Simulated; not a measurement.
# Molecular dynamics of SiNH₃BrCl (part 2 of 2)

SiNH₃BrCl, SMILES N[SiH](Cl)Br; RKS BLYP-d3bjatm/def2-SVP. The geometry comes from this level: PBE0-D4/def2-TZVP.

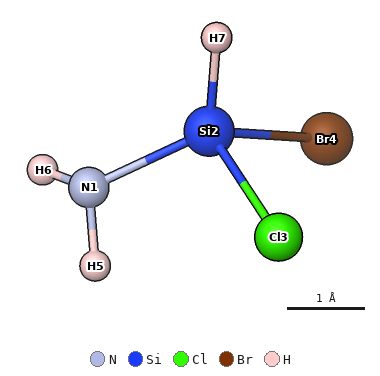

**Figure 1.** The geometry at step 30 of the log (ball-and-stick view, seen at a tilt; atoms are numbered from 1 in the order of the input).

Trajectory as extended XYZ, continued
```
7
Properties=species:S:1:pos:R:3:forces:R:3 step=9 time_fs=9.0 energy=-91972.57571 temperature=1068.0
N    -0.0742    1.0635    0.2085   -0.3473   2.5259  -0.4700
Si    0.2833   -0.5237   -0.1029    2.0224  -0.6556  -0.5239
Cl    0.0593   -1.5047    1.6877    0.3064  -0.3593   0.5643
Br   -1.0347   -1.5874   -1.4826   -0.7375  -0.6726  -0.9923
H    -0.8429    1.3800    0.7711   -0.7629  -0.0370   0.8009
H    -0.0835    1.6845   -0.6165    0.3658  -0.0901   0.0844
H     1.6886   -0.3478   -0.7725   -0.8468  -0.7112   0.5365
7
Properties=species:S:1:pos:R:3:forces:R:3 step=11 time_fs=11.0 energy=-91972.48229 temperature=930.9
N    -0.0770    1.0832    0.2097   -0.8548  -0.1909   2.6812
Si    0.2946   -0.5252   -0.1151   -0.7054  -0.1879   1.1146
Cl    0.0521   -1.5076    1.6811    0.3828  -0.3223   0.4757
Br   -1.0332   -1.5878   -1.4770   -0.8083  -0.7300  -1.0834
H    -0.8555    1.3405    0.8362    0.1840  -0.0272  -0.3264
H    -0.0621    1.6065   -0.6071   -0.0109   1.9889  -2.1450
H     1.5422   -0.3320   -0.7320    1.8125  -0.5306  -0.7167
7
Properties=species:S:1:pos:R:3:forces:R:3 step=13 time_fs=13.0 energy=-91972.20961 temperature=528.8
N    -0.0820    1.1029    0.2172   -0.6639  -0.1870   1.2486
Si    0.3048   -0.5268   -0.1259   -3.2399   0.1711   2.6207
Cl    0.0452   -1.5109    1.6749    0.4432  -0.2851   0.4116
Br   -1.0321   -1.5885   -1.4719   -0.8663  -0.7729  -1.1586
H    -0.8628    1.3006    0.8900    0.5723   0.2067  -1.0779
H    -0.0413    1.5953   -0.6666   -0.4279   1.0664  -0.1479
H     1.4656   -0.3360   -0.7192    4.1825  -0.1992  -1.8965
7
Properties=species:S:1:pos:R:3:forces:R:3 step=15 time_fs=15.0 energy=-91972.36890 temperature=758.9
N    -0.0886    1.1221    0.2281    0.5621  -0.0404  -1.6305
Si    0.3110   -0.5282   -0.1333   -1.3712   1.0671   1.7942
Cl    0.0388   -1.5145    1.6692    0.4738  -0.2450   0.3821
Br   -1.0314   -1.5896   -1.4674   -0.9064  -0.7834  -1.2112
H    -0.8510    1.2689    0.9055   -0.1075   0.5480  -0.7237
H    -0.0365    1.6252   -0.7323   -0.7196  -0.1405   2.1959
H     1.5359   -0.3493   -0.7725    2.0689  -0.4057  -0.8067
7
Properties=species:S:1:pos:R:3:forces:R:3 step=17 time_fs=17.0 energy=-91972.45418 temperature=898.3
N    -0.0938    1.1410    0.2347    1.6020  -0.6836  -2.5251
Si    0.3154   -0.5282   -0.1382    1.1216   1.6966   0.5951
Cl    0.0329   -1.5183    1.6639    0.4868  -0.1917   0.3580
Br   -1.0311   -1.5911   -1.4635   -0.9159  -0.7528  -1.2384
H    -0.8437    1.2575    0.8943   -0.9303   0.6727   0.0300
H    -0.0584    1.6525   -0.7199   -0.6767  -0.2137   2.1554
H     1.6851   -0.3778   -0.8564   -0.6875  -0.5275   0.6250
7
Properties=species:S:1:pos:R:3:forces:R:3 step=19 time_fs=19.0 energy=-91972.37851 temperature=782.7
N    -0.0948    1.1580    0.2351    1.1178  -1.9738  -0.0549
Si    0.3212   -0.5259   -0.1423    1.9818   1.8266   0.1830
Cl    0.0276   -1.5224    1.6590    0.5007  -0.1111   0.3118
Br   -1.0313   -1.5929   -1.4601   -0.8929  -0.6936  -1.2375
H    -0.8686    1.2709    0.8818   -0.4848   0.3824  -0.0700
H    -0.1057    1.6746   -0.6309   -0.4203   0.9522  -0.3266
H     1.8125   -0.4258   -0.9187   -1.8023  -0.3826   1.1943
7
Properties=species:S:1:pos:R:3:forces:R:3 step=20 time_fs=20.0 energy=-91972.28665 temperature=653.4
N    -0.0940    1.1647    0.2347    0.5970  -2.6665   1.6343
Si    0.3251   -0.5238   -0.1442    2.0338   1.8021   0.1243
Cl    0.0251   -1.5245    1.6567    0.5101  -0.0608   0.2805
Br   -1.0315   -1.5940   -1.4586   -0.8709  -0.6579  -1.2259
H    -0.8899    1.2840    0.8753    0.0397   0.1368  -0.2915
H    -0.1361    1.6958   -0.5838   -0.3277   1.7258  -1.8042
H     1.8522   -0.4558   -0.9337   -1.9820  -0.2794   1.2825
7
Properties=species:S:1:pos:R:3:forces:R:3 step=22 time_fs=22.0 energy=-91972.33592 temperature=723.5
N    -0.0915    1.1728    0.2374   -0.2602  -1.4602   0.9642
Si    0.3349   -0.5177   -0.1479    1.8263   1.6394   0.0713
Cl    0.0206   -1.5287    1.6523    0.5303   0.0447   0.2136
Br   -1.0323   -1.5963   -1.4562   -0.8093  -0.5795  -1.1835
H    -0.9274    1.3118    0.8530    0.6663  -0.3345  -0.3441
H    -0.2052    1.7880   -0.5437    0.0834   0.7535  -1.0243
H     1.8741   -0.5229   -0.9266   -2.0369  -0.0633   1.3030
7
Properties=species:S:1:pos:R:3:forces:R:3 step=24 time_fs=24.0 energy=-91972.43491 temperature=882.1
N    -0.0896    1.1770    0.2426   -0.6510   0.9482  -1.4433
Si    0.3472   -0.5094   -0.1515    1.1803   1.3395   0.2026
Cl    0.0166   -1.5329    1.6481    0.5429   0.1509   0.1488
Br   -1.0335   -1.5989   -1.4542   -0.7268  -0.4819  -1.1180
H    -0.9416    1.3273    0.8187    0.4431  -0.5929   0.1330
H    -0.2701    1.9064   -0.5408    0.8391  -1.5108   0.9911
H     1.8188   -0.5925   -0.8698   -1.6276   0.1470   1.0858
7
Properties=species:S:1:pos:R:3:forces:R:3 step=26 time_fs=26.0 energy=-91972.48935 temperature=963.6
N    -0.0894    1.1834    0.2441   -0.2592   1.4626  -2.1077
Si    0.3611   -0.4992   -0.1548   -0.7115   1.1378   0.9825
Cl    0.0132   -1.5369    1.6440    0.5357   0.2545   0.0908
Br   -1.0351   -1.6017   -1.4529   -0.6240  -0.3568  -1.0389
H    -0.9400    1.3207    0.7899   -0.1951  -0.6577   0.7452
H    -0.3042    1.9718   -0.5050    1.1826  -2.0499   1.0727
H     1.7040   -0.6569   -0.7729    0.0715   0.2095   0.2552
7
Properties=species:S:1:pos:R:3:forces:R:3 step=28 time_fs=28.0 energy=-91972.34708 temperature=750.7
N    -0.0898    1.1936    0.2402    0.0790  -0.0040  -0.7504
Si    0.3739   -0.4874   -0.1567   -4.0363   1.3671   2.3641
Cl    0.0104   -1.5407    1.6400    0.4963   0.3461   0.0594
Br   -1.0370   -1.6048   -1.4520   -0.4983  -0.2090  -0.9564
H    -0.9442    1.2889    0.7881   -0.1985  -0.6823   0.8019
H    -0.2945    1.9631   -0.4314    0.9050  -0.6463  -0.3744
H     1.5962   -0.7147   -0.6677    3.2528  -0.1715  -1.1442
7
Properties=species:S:1:pos:R:3:forces:R:3 step=30 time_fs=30.0 energy=-91972.25699 temperature=631.2
N    -0.0902    1.2034    0.2346    0.0819  -2.9821   2.0758
Si    0.3814   -0.4737   -0.1555   -4.2997   1.2129   2.3296
Cl    0.0081   -1.5441    1.6361    0.4257   0.4219   0.0719
Br   -1.0391   -1.6079   -1.4516   -0.3552  -0.0556  -0.8700
H    -0.9539    1.2314    0.8151    0.5388  -0.4545   0.1241
H    -0.2516    1.9346   -0.3749    0.1402   2.1133  -2.5306
H     1.6051   -0.7787   -0.6024    3.4683  -0.2560  -1.2008
7
Properties=species:S:1:pos:R:3:forces:R:3 step=31 time_fs=31.0 energy=-91972.43679 temperature=891.7
N    -0.0902    1.2058    0.2334   -0.1329  -3.0051   2.1583
Si    0.3829   -0.4662   -0.1536   -2.7168   0.6493   1.6872
Cl    0.0071   -1.5456    1.6342    0.3873   0.4523   0.0901
Br   -1.0402   -1.6095   -1.4515   -0.2816   0.0136  -0.8263
H    -0.9529    1.1953    0.8323    0.7898  -0.1873  -0.2366
H    -0.2264    1.9446   -0.3786    0.0472   1.9576  -2.2156
H     1.6623   -0.8149   -0.5882    1.9070   0.1196  -0.6573
7
Properties=species:S:1:pos:R:3:forces:R:3 step=33 time_fs=33.0 energy=-91972.53258 temperature=1039.6
N    -0.0907    1.2051    0.2349   -0.1005  -0.4086  -0.2183
Si    0.3836   -0.4507   -0.1483    0.1666  -0.5951   0.6179
Cl    0.0055   -1.5483    1.6304    0.3232   0.5001   0.1297
Br   -1.0425   -1.6127   -1.4517   -0.1341   0.1327  -0.7394
H    -0.9282    1.1204    0.8579    0.5455   0.4183  -0.4545
H    -0.1740    2.0074   -0.4367    0.0691  -0.9224   0.5260
H     1.8163   -0.8799   -0.5738   -0.8698   0.8750   0.1386
7
Properties=species:S:1:pos:R:3:forces:R:3 step=35 time_fs=35.0 energy=-91972.16029 temperature=493.3
N    -0.0913    1.2029    0.2359    0.8919   0.7339  -1.7740
Si    0.3843   -0.4359   -0.1421    1.3839  -1.3896   0.1434
Cl    0.0042   -1.5505    1.6267    0.2817   0.5347   0.1601
Br   -1.0450   -1.6158   -1.4523    0.0085   0.2398  -0.6513
H    -0.8842    1.0608    0.8680   -0.3786   0.8132  -0.0001
H    -0.1197    2.0406   -0.4795   -0.2355  -2.0841   1.7899
H     1.9420   -0.9128   -0.5556   -1.9520   1.1522   0.3318
7
Properties=species:S:1:pos:R:3:forces:R:3 step=37 time_fs=37.0 energy=-91972.09395 temperature=385.9
N    -0.0896    1.2024    0.2324    1.3333  -0.2625  -1.1762
Si    0.3869   -0.4229   -0.1357    1.6943  -1.8639  -0.0185
Cl    0.0032   -1.5520    1.6232    0.2592   0.5524   0.1826
Br   -1.0474   -1.6188   -1.4531    0.1419   0.3423  -0.5627
H    -0.8532    1.0317    0.8776   -0.7764   1.0069   0.2477
H    -0.0742    1.9992   -0.4584   -0.4790  -0.9287   1.0393
H     1.9951   -0.9023   -0.5251   -2.1732   1.1535   0.2878
7
Properties=species:S:1:pos:R:3:forces:R:3 step=39 time_fs=39.0 energy=-91972.15595 temperature=489.0
N    -0.0843    1.2007    0.2263    0.5743  -3.3979   2.0362
Si    0.3918   -0.4124   -0.1292    1.4913  -2.1448  -0.0087
Cl    0.0025   -1.5530    1.6199    0.2514   0.5500   0.2063
Br   -1.0498   -1.6216   -1.4543    0.2674   0.4342  -0.4773
H    -0.8493    1.0410    0.8947   -0.2313   1.0971  -0.1891
H    -0.0459    1.9287   -0.4033   -0.3827   2.4469  -1.7151
H     1.9658   -0.8477   -0.4837   -1.9703   1.0144   0.1477
7
Properties=species:S:1:pos:R:3:forces:R:3 step=41 time_fs=41.0 energy=-91972.46389 temperature=949.6
N    -0.0775    1.1905    0.2249   -0.0007  -2.0272   1.7527
Si    0.3987   -0.4049   -0.1228    0.2589  -2.1918   0.2052
Cl    0.0021   -1.5534    1.6168    0.2613   0.5121   0.2396
Br   -1.0520   -1.6243   -1.4557    0.3833   0.4946  -0.4086
H    -0.8548    1.0915    0.9052    0.1574   0.8943  -0.4670
H    -0.0322    1.9401   -0.4040   -0.2855   1.7145  -1.1165
H     1.8630   -0.7547   -0.4369   -0.7747   0.6036  -0.2054
7
Properties=species:S:1:pos:R:3:forces:R:3 step=43 time_fs=43.0 energy=-91972.43170 temperature=913.0
N    -0.0705    1.1751    0.2281   -0.1479   2.0977  -0.6570
Si    0.4058   -0.4003   -0.1159   -2.7898  -1.9549   0.7484
Cl    0.0020   -1.5533    1.6140    0.2983   0.4482   0.2712
Br   -1.0541   -1.6267   -1.4573    0.4901   0.5264  -0.3521
H    -0.8555    1.1761    0.8990    0.1067   0.4746  -0.3210
H    -0.0295    2.0118   -0.4439   -0.2132  -1.4738   1.2394
H     1.7350   -0.6390   -0.3987    2.2559  -0.1182  -0.9290
7
Properties=species:S:1:pos:R:3:forces:R:3 step=44 time_fs=44.0 energy=-91972.23531 temperature=637.4
N    -0.0671    1.1689    0.2293   -0.3022   3.1829  -1.0526
Si    0.4083   -0.3990   -0.1122   -4.3158  -1.9102   1.0216
Cl    0.0020   -1.5530    1.6126    0.3283   0.4135   0.2826
Br   -1.0550   -1.6278   -1.4581    0.5380   0.5371  -0.3243
H    -0.8541    1.2264    0.8907    0.0616   0.2361  -0.2050
H    -0.0315    2.0330   -0.4505   -0.0845  -2.0989   1.5634
H     1.6949   -0.5809   -0.3910    3.7745  -0.3606  -1.2858
7
Properties=species:S:1:pos:R:3:forces:R:3 step=46 time_fs=46.0 energy=-91972.38589 temperature=857.3
N    -0.0611    1.1635    0.2297   -0.7953   3.4102  -0.4416
Si    0.4086   -0.3984   -0.1036   -3.5110  -2.2027   0.7360
Cl    0.0024   -1.5521    1.6102    0.3991   0.3385   0.3121
Br   -1.0567   -1.6299   -1.4600    0.6103   0.5527  -0.2709
H    -0.8495    1.3317    0.8692    0.0848  -0.2935  -0.0125
H    -0.0364    2.0149   -0.4204    0.2909  -1.5488   0.7893
H     1.7261   -0.4747   -0.4134    2.9213  -0.2564  -1.1124
7
Properties=species:S:1:pos:R:3:forces:R:3 step=48 time_fs=48.0 energy=-91972.50812 temperature=1045.7
N    -0.0572    1.1668    0.2292   -1.2369   0.7186   1.9409
Si    0.4042   -0.4008   -0.0940   -0.2751  -2.0236  -0.2208
Cl    0.0032   -1.5509    1.6081    0.4557   0.2507   0.3821
Br   -1.0582   -1.6317   -1.4619    0.6486   0.5624  -0.2237
H    -0.8416    1.4264    0.8473    0.0981  -0.7702   0.1938
H    -0.0299    1.9440   -0.3648    0.7496   1.5216  -1.8663
H     1.8634   -0.3784   -0.4767   -0.4401  -0.2595  -0.2060
7
Properties=species:S:1:pos:R:3:forces:R:3 step=50 time_fs=50.0 energy=-91972.27210 temperature=708.1
N    -0.0567    1.1726    0.2337   -1.1707   0.1979   2.1223
Si    0.3993   -0.4060   -0.0846    1.1490  -1.4058  -0.8650
Cl    0.0045   -1.5494    1.6065    0.4803   0.1391   0.5055
Br   -1.0593   -1.6332   -1.4640    0.6621   0.5558  -0.1891
H    -0.8303    1.4928    0.8324   -0.0356  -0.8745   0.3298
H     0.0049    1.9245   -0.3753    0.9196   1.8584  -2.2582
H     1.9898   -0.2922   -0.5494   -2.0048  -0.4710   0.3548
```

The run was set up as follows.

Input
```yaml
crystal:
  periodic: [false, false, false]
  atoms:
    - {symbol: N, position_ang: [-0.095632, 1.096264, 0.190889]}
    - {symbol: Si, position_ang: [0.276946, -0.535466, -0.064694]}
    - {symbol: Cl, position_ang: [0.094944, -1.496687, 1.726184]}
    - {symbol: Br, position_ang: [-1.045363, -1.589324, -1.512967]}
    - {symbol: H, position_ang: [-0.896471, 1.352364, 0.746542]}
    - {symbol: H, position_ang: [0.080555, 1.768078, -0.539846]}
    - {symbol: H, position_ang: [1.646322, -0.663228, -0.591709]}
basis:
  gaussian: {orbitals: def2-SVP}
hamiltonian: {xc: {name: BLYP}, dispersion: d3bjatm}
md: {timestep: 1 fs, n_steps: 50, ensemble: nvt_nose_hoover, temperature: 1500, initial_velocities: maxwell_boltzmann, seed: 569}
```

Launched with:
```bash
dft run in.yaml --threads 4 --pin off --events-out ev --progress --plain --max-ram 10444MiB
```

Summary

```tsv
quantity	value
outcome	finished
mean temperature over the second half	774 K
trajectory	50 steps, 50 fs
ensemble	nvt_nose_hoover
temperature in the input	1500 K
time step	1 fs
potential energy (last step)	−91972.2724 eV
mean-field energy (last step)	−91971.8329 eV
dispersion energy (last step)	−0.4396 eV
SCF solution under orbital rotations (last step)	stable
largest force (length of the vector) (last step)	3.066 eV/Å
dipole moment (last step)	3.11 D
hardware	4 threads of Arm Neoverse V1, 23 GiB of memory available, shared host
wall time	44 s (CPU time 2.7 min)
peak memory	0.4 GiB
```

Remarks

So short a trajectory is not equilibrated. The mean temperature stays far from the 1500 K of the thermostat over the second half: the run isn't equilibrated.
